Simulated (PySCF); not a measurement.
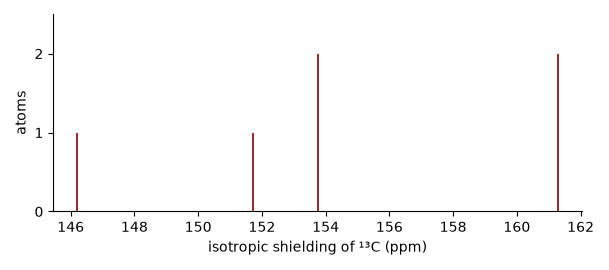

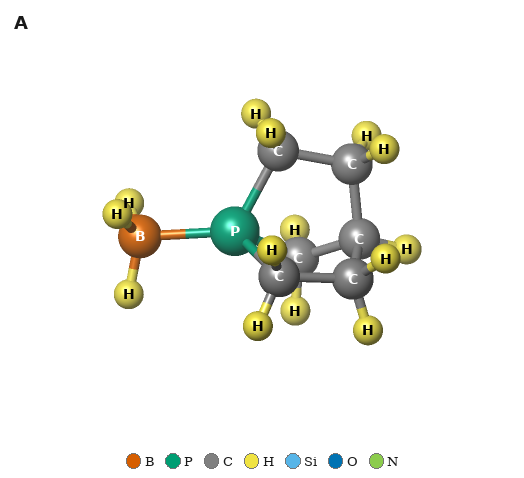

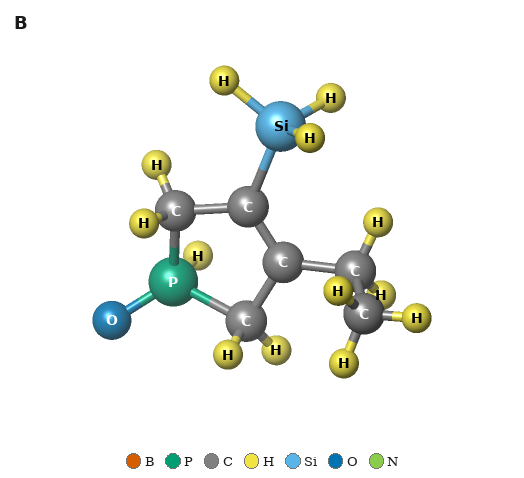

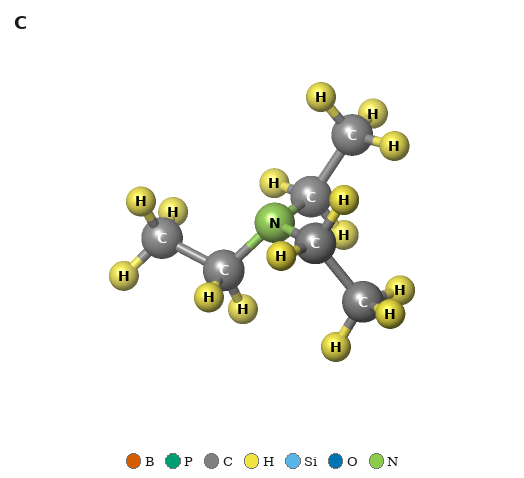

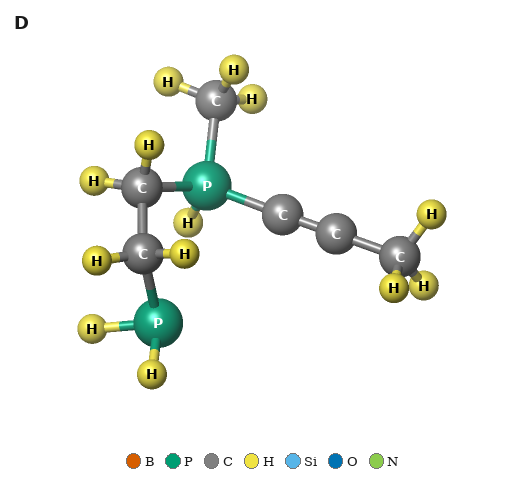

The sticks are computed shieldings of one of the molecules, for one fixed geometry (GFN2-xTB) with near-equal lines merged to their mean. Low shielding means a high chemical shift. Method: GIAO PBE0/pcSseg-1 NMR shielding, non-relativistic, gas phase (PySCF 2.14.0).

Which molecule gives this pattern?

Answer. A, `[BH3-][P@+]12CC[C@H](CC1)C2`. Its 6 C atoms give lines at 146.2, 151.7, 153.8 (2 atoms), 161.3 (2 atoms) ppm.

The geometry is semi-empirical. Around B, P, Si such bond lengths and angles can be off by a tenth of an ångström or more and by several degrees, and values that hang on the shape move with them.

Cost: 4 timed runs behind this (PBE0/pcSseg-1 NMR shielding; inputs of 21 to 22 atoms) took 29 to 70 s of wall time each, on one thread (processor not recorded).
